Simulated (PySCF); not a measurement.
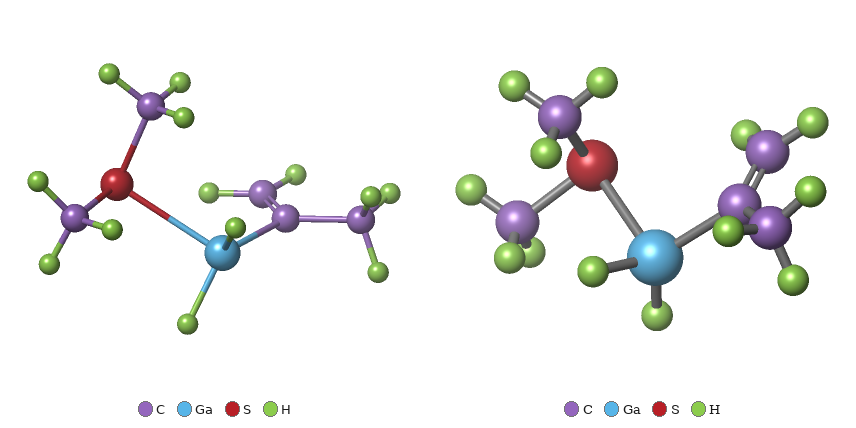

The same structure drawn twice, from different directions.

Computed geometry: GFN2-xTB optimisation. No frequency run is at hand to confirm it as a minimum.

**What is the molecular formula?**

C₅H₁₃GaS, 20 atoms: 5 carbon, 13 hydrogen, 1 gallium and 1 sulfur.

**Count the bonded pairs by element.**

11 C–H, 2 C–C, 2 C–S, 2 Ga–H, 1 C–Ga, 1 Ga–S.

**What is the point group of this geometry?**

C1.

**Name some functional groups or characteristic bonds that it holds.**

Among them: alkene.

The parts below concern this one geometry. Atoms keep their numbers from picture to picture.

**Shape**

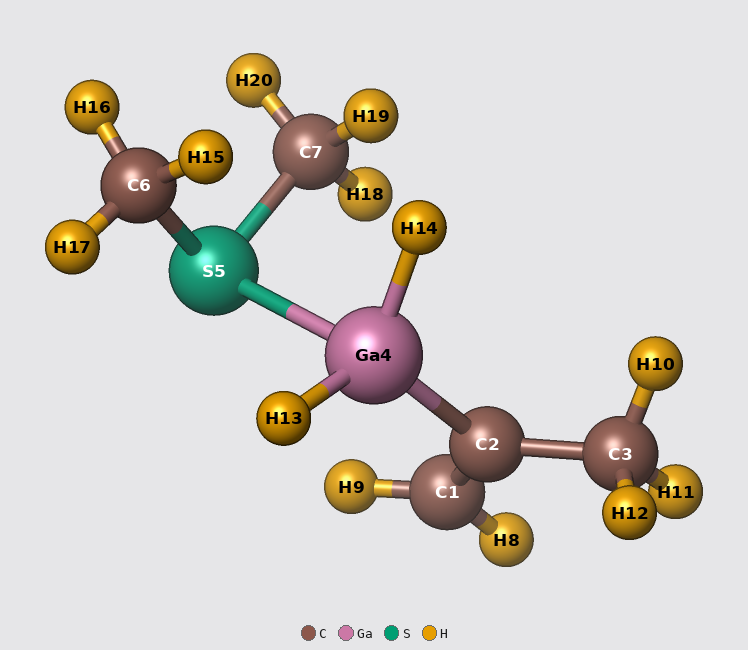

Atoms carry their numbers in the input. No frequency run is at hand to confirm it as a minimum.

Give the bond lengths. Leave out bonds to hydrogen.

```tsv
bond	length (Å)
C1–C2	1.331
C2–C3	1.506
C2–Ga4	2.012
Ga4–S5	2.515
S5–C6	1.814
S5–C7	1.814
```

**Quadrupole coupling**

No frequency run is at hand to confirm it as a minimum. Electric field gradients from the ground-state density, PBE0/pcSseg-1 (PySCF 2.14.0), non-relativistic apart from any core potentials.

Give the largest field-gradient component, the quadrupole coupling constant and the asymmetry for 69Ga at Ga4 (Q = 171 mb), 33S at S5 (Q = −67.81 mb), 2H at H8 (Q = 2.86 mb), 2H at H9 (Q = 2.86 mb).

```tsv
atom	V_zz (a.u.)	e²qQ/h (MHz)	η
Ga4	2.814	113.1	0.14
S5	−2.270	36.2	0.76
H8	0.327	0.220	0.06
H9	0.325	0.219	0.07
```

**Electronic properties**

No frequency run is at hand to confirm it as a minimum. Properties computed with PBE0/pcSseg-1, gas phase (PySCF 2.14.0).

**Give the HOMO–LUMO gap at this level.**

6.88 eV.

**Give the dipole moment at this level.**

3.86 D.

**What is the HOMO energy (Kohn–Sham orbital)?**

−6.80 eV.

**NMR shielding**

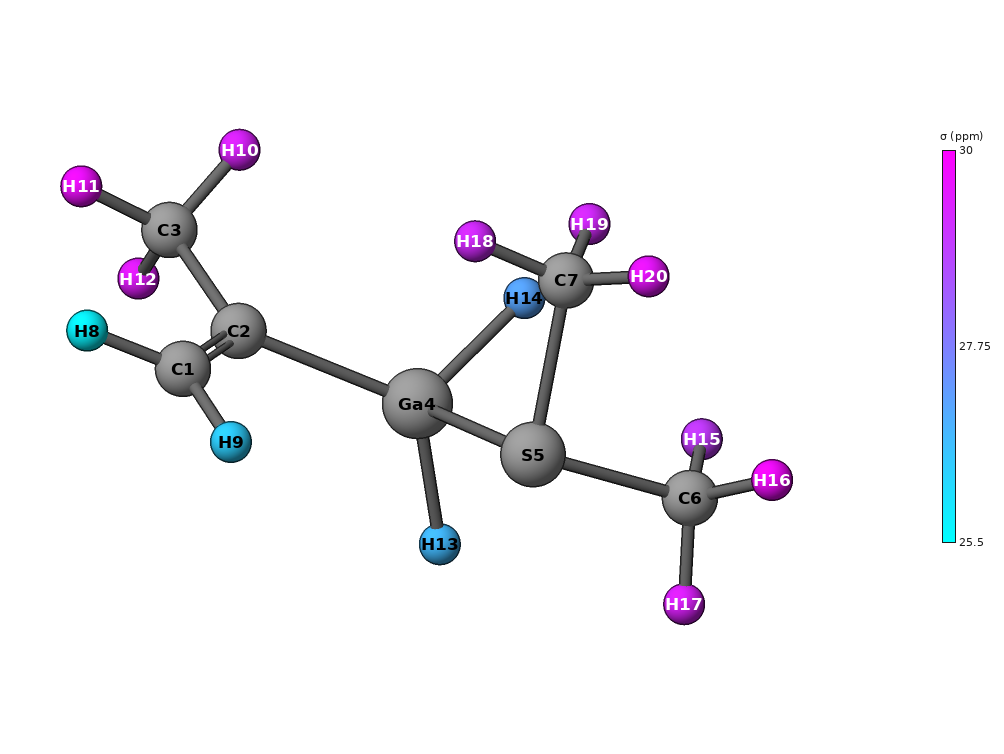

Atoms are coloured by their isotropic NMR shieldings (H only, the others grey). No frequency run is at hand to confirm it as a minimum. Properties computed with GIAO PBE0/pcSseg-1 NMR shielding, non-relativistic, gas phase (PySCF 2.14.0).

**Which H atom is the most shielded (lowest chemical shift)?**

H16 (29.80 ppm).

**Which H atom is the least shielded (highest chemical shift)?**

H8 (25.68 ppm).

**How wide is the range of H shifts?**

4.12 ppm.

List the isotropic NMR shieldings of the H atoms.

| atom | σ (ppm) |
| --- | --- |
| H8 | 25.68 |
| H9 | 26.34 |
| H10 | 29.37 |
| H11 | 29.73 |
| H12 | 29.50 |
| H13 | 26.70 |
| H14 | 27.08 |
| H15 | 28.95 |
| H16 | 29.80 |
| H17 | 29.41 |
| H18 | 29.24 |
| H19 | 29.25 |
| H20 | 29.63 |

The geometry is semi-empirical. Around Ga such bond lengths and angles can be off by a tenth of an ångström or more and by several degrees, and values that hang on the shape move with them.

The PBE0/pcSseg-1 NMR shielding run behind this (20 atoms in its input) took 45 s on one thread (processor not recorded).
